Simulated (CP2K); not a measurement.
# C8H18S (dibutyl sulfide): GFN2-xTB

What is the vertical ionisation energy of C8H18S (dibutyl sulfide) at GFN2-xTB? 

The results are computed with CP2K 2026.2.

1 further run of the same task is left out (it didn't finish).

**1. The structure to begin with**

The species is C8H18S (27 atoms), meant as a singlet with charge 0. SMILES: `CCCCSCCCC`. The coordinates come from a GFN2-xTB relaxation. This is one conformer, not always the lowest.

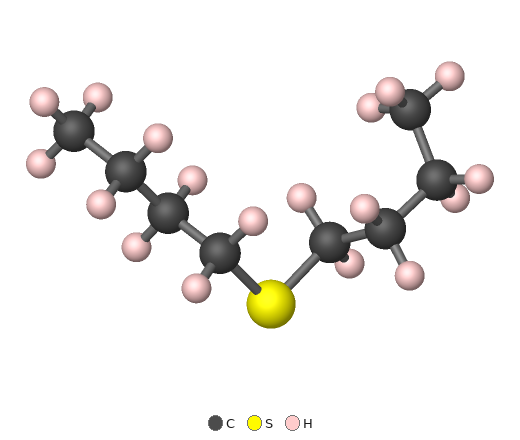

The structure, seen from a chosen angle (carbon dark grey, sulfur yellow, hydrogen pink).

**2. Energy and gradient at GFN2-xTB**

File run.inp:

```
&GLOBAL
   PROJECT_NAME run
   RUN_TYPE ENERGY_FORCE
   PRINT_LEVEL MEDIUM
&END GLOBAL

&FORCE_EVAL
   METHOD QUICKSTEP
   &DFT
      CHARGE 0
      MULTIPLICITY 1
      &QS
         METHOD XTB
         EPS_DEFAULT 1.0E-10
         &XTB
            GFN_TYPE TBLITE
            &TBLITE
               METHOD GFN2
            &END TBLITE
            CHECK_ATOMIC_CHARGES F
         &END XTB
      &END QS
      &POISSON
         PERIODIC NONE
         POISSON_SOLVER ANALYTIC
      &END POISSON
      &SCF
         SCF_GUESS ATOMIC
         EPS_SCF 1.0E-06
         MAX_SCF 150
         ADDED_MOS 4
         &DIAGONALIZATION
            ALGORITHM STANDARD
         &END DIAGONALIZATION
         &MIXING
            METHOD DIRECT_P_MIXING
            ALPHA 0.4
         &END MIXING
         &SMEAR ON
            METHOD FERMI_DIRAC
            ELECTRONIC_TEMPERATURE [K] 300
         &END SMEAR
      &END SCF
      &PRINT
         &MOMENTS
            PERIODIC F
            REFERENCE COM
            MAX_MOMENT 1
         &END MOMENTS
         &MO ON
            ENERGIES T
            OCCUPATION_NUMBERS T
            NDIGITS 6
            &EACH
               QS_SCF 0
            &END EACH
            ADD_LAST NUMERIC
         &END MO
         &HIRSHFELD OFF
         &END HIRSHFELD
      &END PRINT
   &END DFT
   &SUBSYS
      &CELL
         ABC [angstrom] 18.6 18.3 19.1
         PERIODIC NONE
      &END CELL
      &COORD
         C      7.902260     6.977830     7.734335
         C      7.045860     8.023520     7.029135
         C      7.152550     9.412320     7.661445
         C      8.520830    10.044280     7.459145
         S      8.605820    11.738930     8.133065
         C      8.861180    11.392950     9.906875
         C     10.305570    11.049940    10.234235
         C     10.491260    10.778340    11.725915
         C     11.936400    10.428290    12.057615
         H      7.726600     5.994680     7.303745
         H      7.656400     6.935010     8.793635
         H      8.960800     7.204070     7.634025
         H      6.000750     7.708350     7.068025
         H      7.334720     8.083090     5.977345
         H      6.934260     9.336080     8.729635
         H      6.401710    10.069210     7.216585
         H      8.741250    10.151080     6.397265
         H      9.314240     9.466660     7.929945
         H      8.556230    12.305320    10.418675
         H      8.184160    10.587640    10.190955
         H     10.945580    11.880000     9.927535
         H     10.614660    10.167280     9.668345
         H     10.191200    11.662590    12.292845
         H      9.838590     9.955020    12.027335
         H     12.048360    10.239760    13.122655
         H     12.599250    11.245240    11.781445
         H     12.247930     9.537160    11.516545
      &END COORD
   &END SUBSYS
   &PRINT
      &FORCES ON
      &END FORCES
   &END PRINT
&END FORCE_EVAL
```

Started as:

```bash
$ OMP_NUM_THREADS=1 cp2k.psmp -i run.inp > run.out 2>&1
```

The log of the run:

```text
CP2K| version string:                                       CP2K version 2026.2
[...]
 GLOBAL| Method name                                                        CP2K
[...]
 GLOBAL| Run type                                                   ENERGY_FORCE
[...]
                             - Atoms:                                         27
[...]
                             - Spherical basis functions:                     59
[...]
 Number of electrons:                                                         56
[...]
  *** SCF run converged in    11 steps ***
[...]
  Fermi energy:                                                -0.22344210272405
[...]
 TB_DIPOLE| Moment [Debye]          0.19604123      -1.49246672       0.78633423
 TB_DIPOLE| Derivative [a.u.]       0.00000000       0.00000000       0.00000000
[...]
 ENERGY| Total FORCE_EVAL ( QS ) energy [hartree]            -29.560481602828290
 FORCES| Atomic forces [hartree/bohr]
 FORCES|   Atom     x               y               z               |f|
 FORCES|      1 -1.22340497E-05 -7.36761156E-05  9.27007726E-06   7.52580648E-05
 FORCES|      2 -2.56912036E-05  1.45428283E-07 -6.99085793E-05   7.44799876E-05
 FORCES|      3  1.69167802E-05 -9.91285093E-06 -1.06123168E-05   2.22949172E-05
 FORCES|      4  3.21622644E-05  1.05677777E-04  3.91046742E-05   1.17180969E-04
 FORCES|      5  2.30955251E-05 -1.01212779E-04 -5.08923994E-05   1.15617759E-04
 FORCES|      6  7.05493417E-05 -1.83487634E-05 -1.81860818E-05   7.51306881E-05
 FORCES|      7  2.28759365E-05  3.62928973E-05 -6.41460118E-05   7.71699015E-05
 FORCES|      8 -8.93073332E-05  9.83286010E-05  2.39472444E-05   1.34973272E-04
 FORCES|      9  4.03573886E-05 -7.13340019E-05 -1.47540133E-05   8.32762844E-05
 FORCES|     10  8.70007811E-06  3.84000296E-05 -8.68384081E-07   3.93828354E-05
 FORCES|     11  2.22537273E-05 -1.23341226E-05 -4.80024359E-05   5.43285635E-05
 FORCES|     12  2.60575577E-05 -7.05446969E-06  6.97924495E-06   2.78831798E-05
 FORCES|     13 -9.60268256E-08 -1.28497253E-05  4.97495978E-06   1.37795096E-05
[...]
```

Run time: 1.1 s. Hardware: 1 thread of Intel Xeon Platinum 8259CL at 2.50GHz (Skylake/Cascade Lake), shared host; peak memory 0.19 GiB.

**3. The doublet cation**

File gas.inp:

```
&GLOBAL
  PROJECT_NAME gas
  RUN_TYPE ENERGY_FORCE
  PRINT_LEVEL MEDIUM
&END GLOBAL

&FORCE_EVAL
  METHOD QUICKSTEP
  &DFT
    CHARGE 1
    MULTIPLICITY 2
    SPIN_POLARIZED T
    &QS
      METHOD XTB
      EPS_DEFAULT 1.0E-10
      &XTB
        GFN_TYPE TBLITE
        &TBLITE
          METHOD GFN2
        &END TBLITE
        CHECK_ATOMIC_CHARGES F
      &END XTB
    &END QS
    &POISSON
      PERIODIC NONE
      POISSON_SOLVER ANALYTIC
    &END POISSON
    &SCF
      SCF_GUESS ATOMIC
      EPS_SCF 1.0E-06
      MAX_SCF 150
      ADDED_MOS 8
      &DIAGONALIZATION
        ALGORITHM STANDARD
      &END DIAGONALIZATION
      &MIXING
        METHOD DIRECT_P_MIXING
        ALPHA 0.4
      &END MIXING
    &END SCF
    &PRINT
      &MOMENTS
        PERIODIC F
        REFERENCE COM
        MAX_MOMENT 1
      &END MOMENTS
      &MO ON
        ENERGIES T
        OCCUPATION_NUMBERS T
        NDIGITS 6
        &EACH
          QS_SCF 0
        &END EACH
        ADD_LAST NUMERIC
      &END MO
      &HIRSHFELD OFF
      &END HIRSHFELD
    &END PRINT
  &END DFT
  &SUBSYS
    &CELL
      ABC [angstrom] 18.6 18.3 19.1
      PERIODIC NONE
    &END CELL
    &COORD
      C      7.902260     6.977830     7.734335
      C      7.045860     8.023520     7.029135
      C      7.152550     9.412320     7.661445
      C      8.520830    10.044280     7.459145
      S      8.605820    11.738930     8.133065
      C      8.861180    11.392950     9.906875
      C     10.305570    11.049940    10.234235
      C     10.491260    10.778340    11.725915
      C     11.936400    10.428290    12.057615
      H      7.726600     5.994680     7.303745
      H      7.656400     6.935010     8.793635
      H      8.960800     7.204070     7.634025
      H      6.000750     7.708350     7.068025
      H      7.334720     8.083090     5.977345
      H      6.934260     9.336080     8.729635
      H      6.401710    10.069210     7.216585
      H      8.741250    10.151080     6.397265
      H      9.314240     9.466660     7.929945
      H      8.556230    12.305320    10.418675
      H      8.184160    10.587640    10.190955
      H     10.945580    11.880000     9.927535
      H     10.614660    10.167280     9.668345
      H     10.191200    11.662590    12.292845
      H      9.838590     9.955020    12.027335
      H     12.048360    10.239760    13.122655
      H     12.599250    11.245240    11.781445
      H     12.247930     9.537160    11.516545
    &END COORD
  &END SUBSYS
  &PRINT
    &FORCES ON
    &END FORCES
  &END PRINT
&END FORCE_EVAL
```

Started as:

```bash
$ OMP_NUM_THREADS=1 cp2k.psmp -i gas.inp > gas.out 2>&1
```

The log of the run:

```text
CP2K| version string:                                       CP2K version 2026.2
[...]
 GLOBAL| Method name                                                        CP2K
[...]
 GLOBAL| Run type                                                   ENERGY_FORCE
[...]
                             - Atoms:                                         27
[...]
                             - Spherical basis functions:                     59
[...]
 Number of electrons:                                                         28
[...]
  *** SCF run converged in    22 steps ***
[...]
  Fermi energy:                                                -0.55571734485350
[...]
 TB_DIPOLE| Moment [Debye]         -0.49356877       0.36672210      -0.56171712
 TB_DIPOLE| Derivative [a.u.]       0.00000000       0.00000000       0.00000000
[...]
 ENERGY| Total FORCE_EVAL ( QS ) energy [hartree]            -29.100225569650782
 FORCES| Atomic forces [hartree/bohr]
 FORCES|   Atom     x               y               z               |f|
 FORCES|      1 -4.68398762E-03  2.53350226E-03  4.95972388E-04   5.34830462E-03
 FORCES|      2  9.07973043E-03 -1.70811886E-04 -1.16708988E-04   9.08208690E-03
 FORCES|      3 -9.99777711E-03 -3.24574577E-04  3.69995476E-03   1.06653908E-02
 FORCES|      4  7.73294006E-03  8.89990300E-03 -1.92512775E-03   1.19462443E-02
 FORCES|      5  1.87047726E-03 -1.08979561E-02  4.42273943E-03   1.19090200E-02
 FORCES|      6 -8.41383342E-03  3.26155321E-03 -3.12977972E-03   9.55122208E-03
 FORCES|      7  6.47134321E-03 -1.12031573E-03 -4.81079186E-03   8.14107540E-03
 FORCES|      8 -2.30515215E-03  3.84401518E-04  3.96024222E-03   4.59837030E-03
 FORCES|      9 -1.35430854E-03  6.37813371E-04 -4.52060210E-03   4.76201647E-03
 FORCES|     10  9.57083137E-04  9.70797836E-04 -4.43281007E-04   1.43351129E-03
 FORCES|     11  3.36220828E-04 -2.77931912E-04  7.59462551E-05   4.42784854E-04
 FORCES|     12  1.34093249E-03 -9.68458167E-04 -8.61636793E-04   1.86505473E-03
 FORCES|     13 -4.96030430E-04  1.53945865E-03  3.19719918E-04   1.64869644E-03
[...]
```

It took 1.3 s on 1 thread of Intel Xeon Platinum 8259CL at 2.50GHz (Skylake/Cascade Lake), shared host; peak memory 0.19 GiB.

**4. Outcome**

At GFN2-xTB:

| quantity | value |
| --- | --- |
| singlet C8H18S: total energy | -29.56048 Eh |
| singlet C8H18S: dipole moment (from atomic charges alone) | 1.70 D |
| singlet C8H18S: HOMO energy | -9.54 eV |
| singlet C8H18S: LUMO energy | -5.20 eV |
| singlet C8H18S: HOMO–LUMO gap | 4.34 eV |
| singlet C8H18S: largest force on an atom | 0.007 eV/Å |
| doublet cation: total energy | -29.10023 Eh |
| doublet cation: HOMO energy (highest over α and β) | -15.22 eV |
| doublet cation: LUMO energy (lowest over α and β) | -15.04 eV |
| doublet cation: largest force on an atom | 0.614 eV/Å |
| vertical ionisation energy (to the doublet cation) | 12.524 eV |

In words: Removing an electron at fixed nuclei costs 12.52 eV (1208 kJ/mol). No empirical shift is applied, and without it xTB methods put this difference several eV too high. The dipole (singlet C8H18S) comes from point charges on the atoms alone, without atomic dipoles, so it is partial.
